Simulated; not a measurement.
# Ti⁺ in [Ar] 3d1 4s1 5s1: an all-electron calculation

What are the levels of the titanium ion Ti+, how large are its shells, and how does its energy divide?

Program: a radial shooting solver on a logarithmic mesh, Libxc functionals. Level of theory: non-relativistic Kohn-Sham, LDA (Slater exchange, Perdew-Wang correlation), spin-polarised, spherical densities, point nucleus; open shells are filled with parallel spins first. These are calculated values, not measurements, unless marked.

## 1. The system

```
element       : titanium (Z = 22)
charge        : +1
electrons     : 21
configuration : [Ar] 3d1 4s1 5s1
```

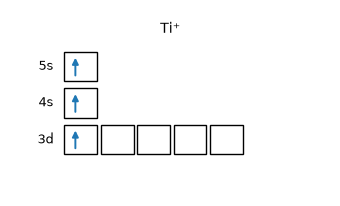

The shells outside the core, filled by Hund's rule for the drawing.

In the logs a row gives level, spin channel, occupation and eigenvalue; Etot, Ekin, Encl (electron-nucleus), Eh (Hartree) and Exc are energies, all in hartree; err is the last residual, it the number of iterations.

## 2. The calculation

The run's settings:

```text
Z 22
configuration [Ar] 3d1 4s1 5s1 4p0 4d0 6s0 4f0
relativity non-relativistic
functional lda,pw
spin polarised
nucleus point
```

Run with:

```console
$ python run_ks.py task.json out
```

The same process makes all the runs of this session.

The program printed:

```text
1s      1   1.0000        -177.93674280
2s      1   1.0000         -20.15190216
2p      1   3.0000         -16.97514250
3s      1   1.0000          -2.91561241
3p      1   3.0000          -2.07103166
3d      1   1.0000          -0.77397628
4s      1   1.0000          -0.56239550
5s      1   1.0000          -0.19416152
4p      1   0.0000          -0.39168283
4d      1   0.0000          -0.18427806
6s      1   0.0000          -0.07544495
4f      1   0.0000          -0.08538728
1s      2   1.0000        -177.93407119
2s      2   1.0000         -20.13511416
2p      2   3.0000         -16.96166229
3s      2   1.0000          -2.87246808
3p      2   3.0000          -2.02737835
3d      2   0.0000          -0.72615864
4s      2   0.0000          -0.50264091
5s      2   0.0000          -0.16602299
4p      2   0.0000          -0.33772147
4d      2   0.0000          -0.14921795
6s      2   0.0000          -0.06730426
4f      2   0.0000          -0.06612047
Etot -846.5928632415457
Ekin 845.4210835608944
Encl -1994.4338524122336
Eh 341.7203193700226
Exc -39.300413760229105
err 2.578568330548037e-09
it 13
```

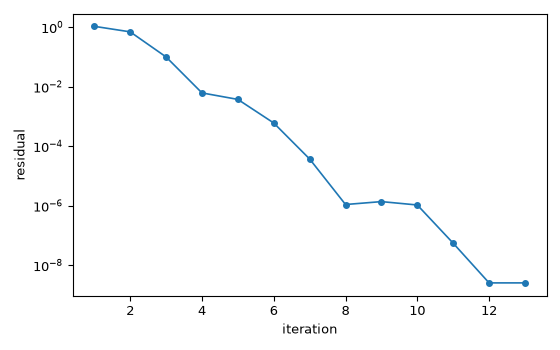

Residual of the self-consistent cycle.

## 3. Shells

Sizes of the orbitals, from the radial functions (bohr):

| level | occupation | energy (eV) | <r> | outermost maximum (interpolated) | 90 % within | nodes |
| --- | --- | --- | --- | --- | --- | --- |
| 1s up | 1 | -4841.9 | 0.07031 | 0.0462 | 0.125 | 0 |
| 1s down | 1 | -4841.8 | 0.07031 | 0.0462 | 0.125 | 0 |
| 2s up | 1 | -548.36 | 0.3287 | 0.272 | 0.510 | 1 |
| 2s down | 1 | -547.90 | 0.3285 | 0.272 | 0.510 | 1 |
| 2p up | 3 | -461.92 | 0.2915 | 0.221 | 0.479 | 0 |
| 2p down | 3 | -461.55 | 0.2913 | 0.220 | 0.479 | 0 |
| 3s up | 1 | -79.338 | 1.004 | 0.871 | 1.50 | 2 |
| 3s down | 1 | -78.164 | 1.004 | 0.872 | 1.50 | 2 |
| 3p up | 3 | -56.356 | 1.067 | 0.895 | 1.64 | 1 |
| 3p down | 3 | -55.168 | 1.065 | 0.895 | 1.63 | 1 |
| 3d up | 1 | -21.061 | 1.314 | 0.924 | 2.21 | 0 |
| 3d down | 0 | -19.760 | 1.303 | 0.924 | 2.18 | 0 |
| 4s up | 1 | -15.304 | 2.842 | 2.51 | 4.15 | 3 |
| 4s down | 0 | -13.678 | 2.887 | 2.53 | 4.25 | 3 |
| 4p up | 0 | -10.658 | 3.356 | 2.91 | 4.98 | 2 |
| 4p down | 0 | -9.190 | 3.468 | 2.97 | 5.18 | 2 |
| 5s up | 1 | -5.283 | 6.436 | 6.16 | 9.04 | 4 |
| 4d up | 0 | -5.014 | 5.214 | 4.60 | 7.78 | 1 |
| 5s down | 0 | -4.518 | 6.808 | 6.43 | 9.63 | 4 |
| 4d down | 0 | -4.060 | 5.673 | 4.92 | 8.51 | 1 |
| 4f up | 0 | -2.324 | 7.716 | 6.94 | 11.2 | 0 |
| 6s up | 0 | -2.053 | 11.60 | 11.5 | 16.3 | 5 |
| 6s down | 0 | -1.831 | 12.47 | 12.4 | 17.5 | 5 |
| 4f down | 0 | -1.799 | 8.998 | 8.01 | 13.1 | 0 |

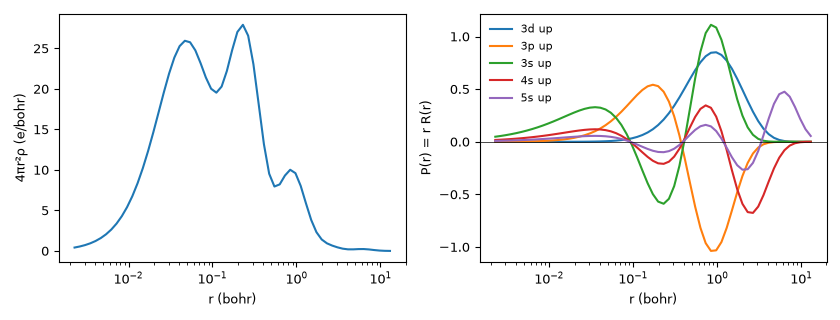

Left: shells in the radial density. Right: radial functions of the outer levels.

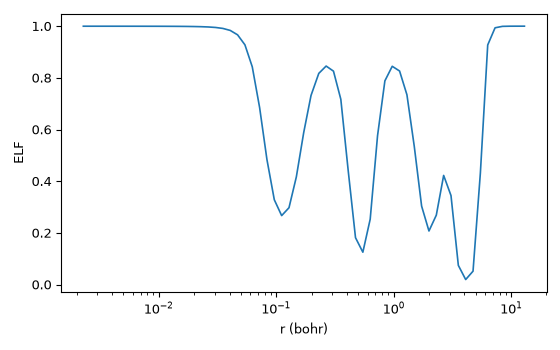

Electron localisation function against radius.

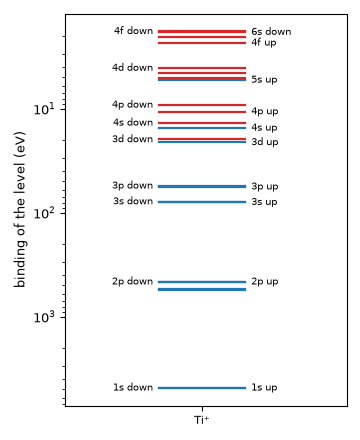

Level scheme on a logarithmic scale; filled levels blue, empty ones red.

Radial Coulomb (F) and exchange (G) integrals, eV:

| integral | shells | value |
| --- | --- | --- |
| F0 | 5s, 5s | 3.791 |
| F0 | 5s, 4s | 4.703 |
| G0 | 5s, 4s | 0.304 |
| F0 | 5s, 3d | 5.086 |
| G2 | 5s, 3d | 0.234 |
| F0 | 5s, 3p | 5.148 |
| G1 | 5s, 3p | 0.164 |
| F0 | 4s, 4s | 8.617 |
| F0 | 4s, 3d | 10.654 |
| G2 | 4s, 3d | 1.524 |

X-ray form factor f at sin θ/λ (1/Å): 0.05: 19.99, 0.15: 17.23, 0.25: 14.40, 0.4: 10.85, 0.6: 8.02, 1: 5.71, 1.5: 3.63.

## 4. Results

```
                        quantity                   value
                    total energy      -846.59286 hartree
exchange-correlation share of it                  4.64 %
                            −T/E                  0.9986
          highest occupied level        5s up, -5.283 eV
    most extended occupied level  5s up, <r> = 6.44 bohr
 radius at density 0.001 e/bohr³               4.02 bohr
    maxima of the radial density                       4
```

The radial density shows 4 maxima for 5 occupied principal shells; where shells overlap, one shows as a shoulder or not at all. −T/E = 0.9986, near the virial value of 1. This is not the tabulated ground configuration, so its levels and sizes aren't those of the ground state, and no measured value stands beside it.

Time and hardware: the run behind this took 0.2 s (wall time) on one thread (processor not recorded).
